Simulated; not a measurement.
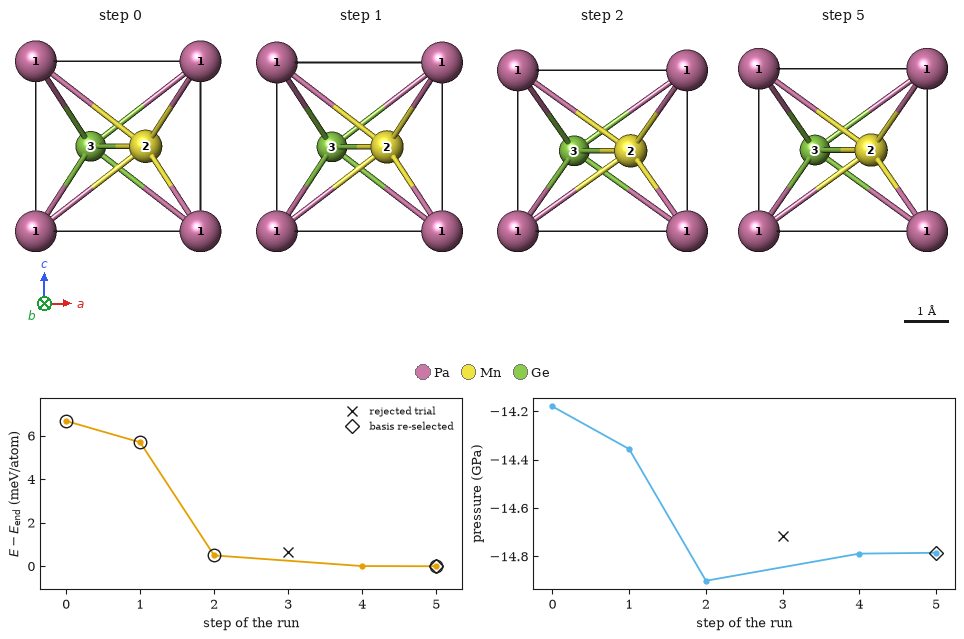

Frames of a relaxation of solid PaMnGe (built on the BaPtSb type) (coarse preliminary run), marked on the history of the run. A ball-and-stick model of the cell of the calculation, seen along the b axis.

Case: volume 21.450 Å^3/atom.

Level of theory: DFT PBEsol, scalar-relativistic, plane waves, PAW. Set-up: plane-wave cutoff 420 eV; k-point mesh 6 × 6 × 4; occupations gaussian; smearing width 0.05 eV; collinear spin; cell relaxed at fixed volume; force threshold 0.04 eV/Å; at most 40 steps.

Question: What happens along the run?

Answer: After 3 accepted moves (5 points after the start) the energy has fallen by 6.7 meV per atom. All forces vanish by symmetry, so only the cell relaxes. The pressure goes from −14.18 to −14.78 GPa. The line search rejected the trial step at point 3 of the run. The SCF was repeated once at an unchanged geometry on a basis and grid sized afresh for the cell, which shifted the energy by less than 0.05 meV per atom at most. No atom moves by more than 0.005 Å relative to the cell. The drawn cell changes at constant volume: a = b 4.363 → 4.462 Å (+2.3 %), c 3.904 → 3.732 Å (−4.4 %). Among the contacts that change: Mn2–Ge3 2.519 → 2.576 Å, Pa1–Mn2 3.187 → 3.181 Å, Pa1–Ge3 3.187 → 3.181 Å. The space group stays P-6m2 (No. 187). The run took 36 s on 4 threads of Intel(R) Xeon(R) Platinum 8259CL CPU @ 2.50GHz (Skylake/Cascade Lake), with other jobs on the host, peak memory 0.57 GiB. From step 0 to 1: energy −1.0 meV per atom. From step 1 to 2: energy −5.2 meV per atom. From step 2 to 5: energy −0.5 meV per atom.

```tsv
step	E − E(0), meV/atom	pressure, GPa	note
0	0.00	-14.18	
1	-0.98	-14.36	
2	-6.18	-14.90	
3	-6.00	-14.72	rejected
4	-6.67	-14.79	
5	-6.68	-14.78	same geometry, new basis
```

Limits of the set-up: the k-point mesh is coarse for a cell with partly filled bands.
